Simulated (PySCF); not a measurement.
C4H9FOSi2 (SMILES C[SiH2][C@H](F)C#C[SiH2]O)

```xyz
17

C     2.5746    0.7282   -0.2569
Si    2.0536   -1.0932   -0.2489
C     0.6663   -1.3009    1.0871
F     0.2670   -2.6412    1.0833
C    -0.4662   -0.4474    0.8251
C    -1.4172    0.2484    0.5689
Si   -2.8955    1.2982    0.1903
O    -4.2025    0.7753    1.0047
H     1.7319    1.3786   -0.4762
H     2.9859    1.0360    0.7007
H     3.3349    0.9049   -1.0108
H     3.1489   -1.9823    0.1540
H     1.4849   -1.5069   -1.5331
H     1.0413   -1.1155    2.1020
H    -2.7265    2.6482    0.7103
H    -3.1176    1.2205   -1.2575
H    -4.4708   -0.1389    0.9966
```

Geometry: GFN2-xTB.

Computed with PBE0/pcSseg-1, SCF density, gas phase, non-relativistic (PySCF).

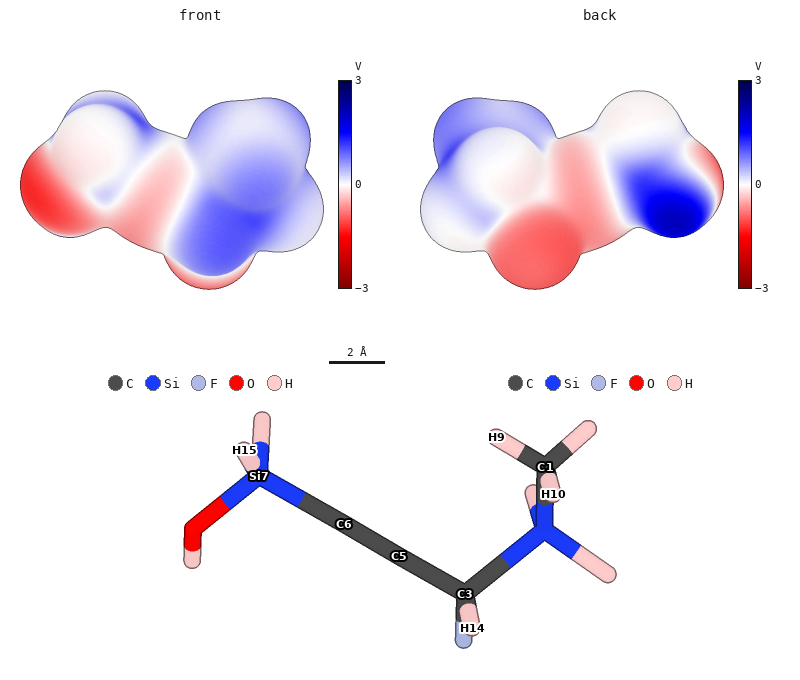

Figure 1. The electrostatic potential painted on the density surface at 0.001 e/bohr³, seen from the front and from behind; the colour scale runs from red (negative) to blue (positive). The bare structure is drawn below in the same view.

Question: Where is the surface potential most negative and most positive?

Answer: The most negative region (about −1.2 V, or −28 kcal/mol for a unit charge) lies over O8, the most positive (about +2.0 V, or +46 kcal/mol for a unit charge) over H17. O8 is a likely acceptor of a hydrogen bond.

Question: What dipole moment does the calculation give?

Answer: Its dipole moment is 1.82 D.

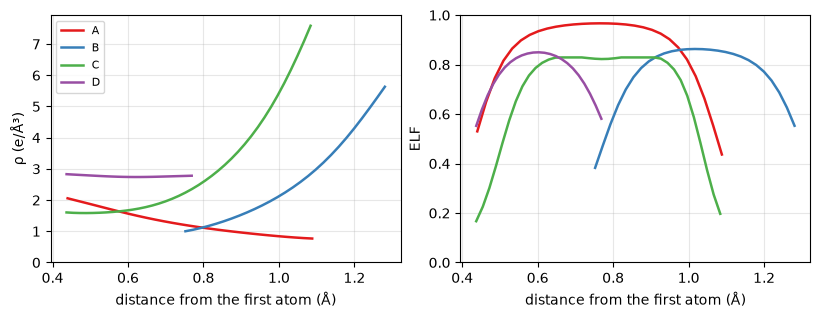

Figure 2. Total electron density and electron localisation function along straight lines between neighbouring atoms. The curves leave out the atomic cores.

Question: Which curve belongs to which contact (C–C, C–F, C–Si and Si–O)? The first atom named is at distance zero.

Answer: Curve A: C–Si (1.85 Å): ρ at the midpoint is about 0.93 e/Å³; the ELF peaks at about 0.95 between the atoms, as expected for localised, covalent bonding. Curve B: Si–O (1.63 Å): the density is about 1.2 e/Å³ at the midpoint; the ELF peaks at about 0.85 between the atoms, as expected for a short, strongly polar bond. Curve C: C–F (1.40 Å): ρ is about 2 e/Å³ halfway, with its minimum of 1.6 e/Å³ about 0.5 Å from C; the ELF peaks at about 0.85 between the atoms: a shared but strongly polarised pair. Curve D: C–C (1.21 Å): ρ at the midpoint is about 2.7 e/Å³; the ELF peaks at about 0.85 between the atoms; a short, multiple covalent bond.

Timing: the PBE0/pcSseg-1 NMR shielding run behind this (17 atoms in its input) took 41 s of wall time on one thread of Arm Neoverse V2, with a peak memory of 0.91 GiB. The host was shared, so the time is rough.
